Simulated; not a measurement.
# A look at amorphous Ga₂O₃

Amorphous Ga₂O₃ at 5.30 g/cm³. The cell comes from a melt at 4500 K, run with the pair potential of Pedone and co-workers (2006) and cooled to 300 K at 100 K/ps; then Ga took the place of Fe. After that the atoms were relaxed with PBE in the fixed cell. The density was set from the start. At this density PBE finds a pressure of −1.6 GPa: the cell would rather shrink. The frame is the periodic cell; solids at its faces reach over the edge.

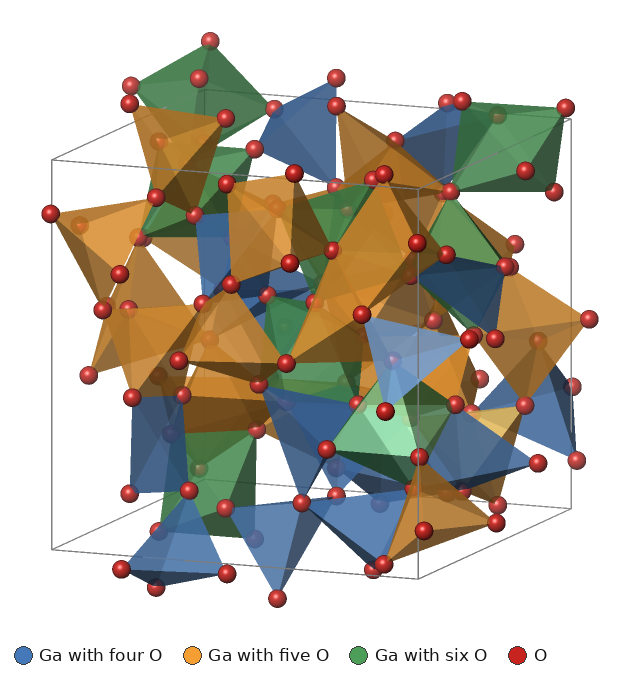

Each solid has a Ga atom inside and that atom's O neighbours at its corners; the colour tells how many there are. 22 of the 46 Ga atoms have five neighbours, 16 four and 8 six. Of the 210 pairs of neighbouring polyhedra, 169 share a corner, 39 an edge and 2 a face.

Values given without a source come from calculations.

The run (relaxation of atoms, PBE, Ga2O3, 115 atoms, k-mesh 1×1×1, cutoff 420 eV) took 8 min on 4 threads of Arm Neoverse V2, shared host.
